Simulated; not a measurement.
**A small benchmark: atomisation enthalpy at 298 K**

8 molecules with nitrogen; the atomisation enthalpy at 298 K in kJ/mol, computed less measured. Shapes, held fixed at every level: PBE0-D4/def2-TZVP. Flexible molecules stand in one conformer, not always the lowest. Thermal terms are harmonic and unscaled (PBE0-D4/def2-TZVP); the spin-orbit lowering of the free atoms is taken from their spectra. Programs: an electronic-structure code. Measured values: Active Thermochemical Tables, CRC Handbook of Chemistry and Physics.

Levels: A = HF/def2-SVP; B = HF/def2-TZVPP; C = CCSD(T)/def2-SVP; D = CCSD(T)/CBS estimate.

```json
{"molecule": "H3NO (hydroxylamine)", "from tabulated heats": "1419", "A": "-642", "B": "-637", "C": "-142", "D": "+2"}
{"molecule": "N2H4 (hydrazine)", "from tabulated heats": "1721", "A": "-726", "B": "-720", "C": "-170", "D": "0"}
{"molecule": "C3H4N2 (imidazole)", "from tabulated heats": "3835", "A": "-1240", "B": "-1297", "C": "-213", "D": "-15"}
{"molecule": "C3H5NO (acrylamide)", "from tabulated heats": "4092", "A": "-1234", "B": "-1286", "C": "-218", "D": "-14"}
{"molecule": "C5H7N (1-methylpyrrole)", "from tabulated heats": "5480", "A": "-1494", "B": "-1585", "C": "-241", "D": "-21"}
{"molecule": "C4H9N (pyrrolidine)", "from tabulated heats": "5306", "A": "-1425", "B": "-1492", "C": "-246", "D": "-10"}
{"molecule": "C6H8N2 (adiponitrile)", "from tabulated heats": "6841", "A": "-1954", "B": "-2042", "C": "-316", "D": "-30"}
{"molecule": "C6H9N (SMILES N#CC1CCCC1)", "from tabulated heats": "6692", "A": "-1779", "B": "-1874", "C": "-288", "D": "-34"}
```

Question: Which level does best on this set, which worst, and which err to one side?

Answer: 
```
               level                   kind  mean error  mean absolute error  worst case
         HF/def2-SVP           Hartree–Fock     -1311.8               1311.8      C6H8N2
       HF/def2-TZVPP           Hartree–Fock     -1366.6               1366.6      C6H8N2
    CCSD(T)/def2-SVP  coupled cluster or CI      -229.2                229.2      C6H8N2
CCSD(T)/CBS estimate  coupled cluster or CI       -15.2                 15.8       C6H9N
```

On this set CCSD(T)/CBS estimate has the smallest mean absolute error and HF/def2-TZVPP the largest. HF/def2-SVP is too low in 8 of 8; HF/def2-TZVPP is too low in 8 of 8; CCSD(T)/def2-SVP is too low in 8 of 8; CCSD(T)/CBS estimate is too low in 6 of 8. The largest two are near a tie. For HF/def2-SVP and HF/def2-TZVPP and CCSD(T)/def2-SVP and CCSD(T)/CBS estimate the error grows with the size of the molecule. Hartree–Fock lacks correlation and underbinds. Correlated wave functions converge slowly with the basis. The CBS estimate extrapolates MP2 from def2-TZVPP and def2-QZVPP and adds CCSD(T) − MP2 in the triple-zeta set or, for some species, extrapolates the CCSD(T) correlation energy itself, cores frozen. The set is small.

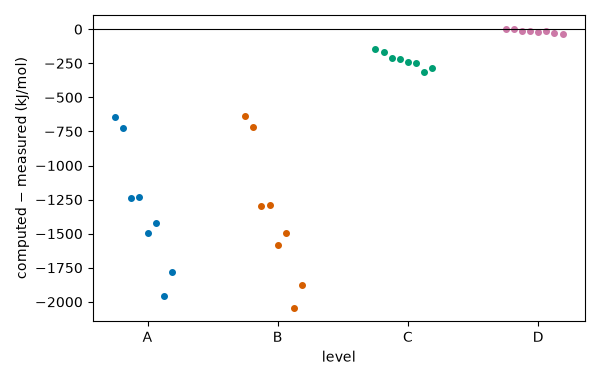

Errors of each level, one point a molecule.

Wall time of the runs with 5 to 16 atoms in the input, where recorded: CCSD(T)/def2-SVP single point (8 runs), 0.35 to 12 s each on 2 to 4 threads, plus one NVIDIA H100 GPU for 2 of the runs; CCSD(T)/def2-TZVPP single point (8 runs), 2.1 s to 5 min each on 2 to 4 threads, plus one NVIDIA H100 GPU for 2 of the runs; PBE0-D4/def2-TZVP vibrational analysis (8 runs), 9 s to 6.2 min each on 2 to 4 threads, plus one NVIDIA H100 GPU for 2 of the runs. They ran on 2 to 4 threads of various AMD EPYC, Arm Neoverse and Intel Xeon processors (where recorded), plus one NVIDIA H100 GPU for 6 of the runs. Launch command of the longest: `dft run in.yaml --threads 4 --pin off --events-out ev --progress --plain --max-ram 10444MiB`. This isn't a like-for-like benchmark. Some hosts and some GPUs were shared, and the program was a development build.
